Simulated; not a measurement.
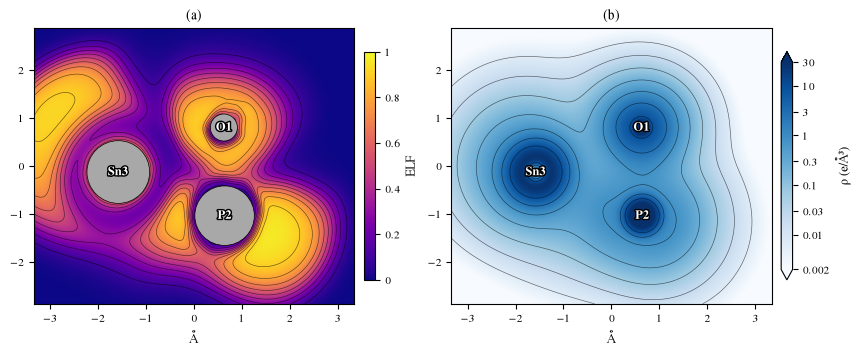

HOPSn (SMILES [OH+]1[P]=[Sn-]1). (a) ELF; (b) electron density on the plane of atoms O1, P2 and Sn3. Grey discs cover the atomic cores in the ELF map.

Geometry: B3LYP-D3(BJ)/def2-SVP; core potentials replace the inner electrons of Sn.

These are results of an electronic-structure code, isolated molecule in a Gaussian basis; Kohn-Sham density functional theory, functional PBE0, not measurements.

```xyz
4

O    -1.1756    0.9598    0.7046
P    -1.9001    2.3309   -0.2823
Sn   -0.9860    0.5879   -1.6473
H    -1.8943    0.4652    1.1259
```

### What does the map show?

- Atoms in the plane: O, P and Sn.
- P–O (1.84 Å): the density is about 0.89 e/Å³ at the midpoint, with its minimum of 0.77 e/Å³ about 0.7 Å from P; the ELF peaks at about 0.85 between the atoms (a polar covalent bond).
- Sn–O (2.39 Å): ρ at the midpoint is about 0.33 e/Å³; the ELF is about 0.10 at the midpoint.
- Sn–P (2.40 Å): the density is about 0.57 e/Å³ at the midpoint; the ELF peaks at about 0.75 in the valence shell of P, 1.0 Å from its nucleus, and drops to about 0.20 between the two atoms.
- The ELF also peaks beside P2 and O1, away from the bonds: lone-pair regions.

Cost: the run behind this (4 atoms in its input) took 16 s (wall time) on one thread of AMD EPYC (Zen 3). The command was `dft run input.yaml --threads 1 --pin off --max-ram 2610MiB --events-out events.jsonl --progress --plain --runs-dir runs`. The host was shared with other jobs. The program was a development build.
